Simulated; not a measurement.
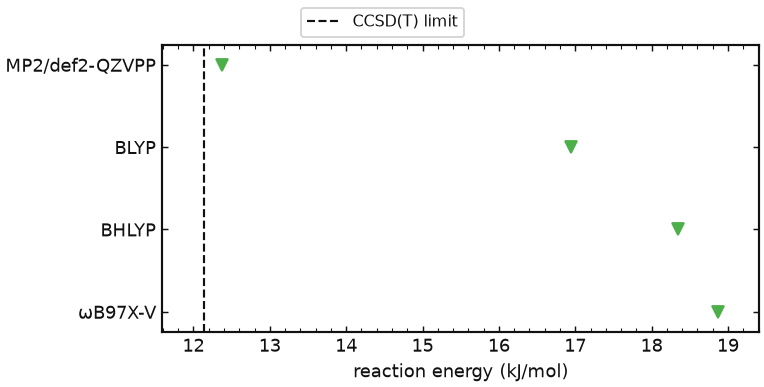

Electronic reaction energy of CH₃ClSi (C[Si]Cl) [singlet] + SnH₄O₂ ([OH][SnH2][OH]) → CH₆O₂Sn ([CH3][SnH]([OH])[OH]) + SiHCl ([SiH]Cl) [singlet] (SMILES in brackets) at several levels (functionals in def2-TZVPP unless a basis is named), isolated molecules at PBE0-D4 triple-zeta geometries, minima by their frequencies, no zero-point or thermal terms. The line is frozen-core CCSD(T) at the basis limit (MP2 extrapolated from triple and quadruple zeta, plus CCSD(T) less MP2 in a smaller set). No dispersion term is added to BLYP and BHLYP. The distance of MP2/def2-QZVPP to the limit includes basis error. Core potentials past Kr.

Q: Which level comes closest to the line (CCSD(T) limit), and which misses most?

A: Closest MP2/def2-QZVPP (12.4 kJ/mol), against 12.1 kJ/mol; farthest ωB97X-V (18.9 kJ/mol).

Q: What range do the values span, the line included?

A: From 12.1 kJ/mol (CCSD(T) limit) to 18.9 kJ/mol (ωB97X-V).

Note: outer-core shells are correlated without core-valence functions, which makes the correlated values less sure; spin-orbit coupling is left out, and with Sn it can shift these values.
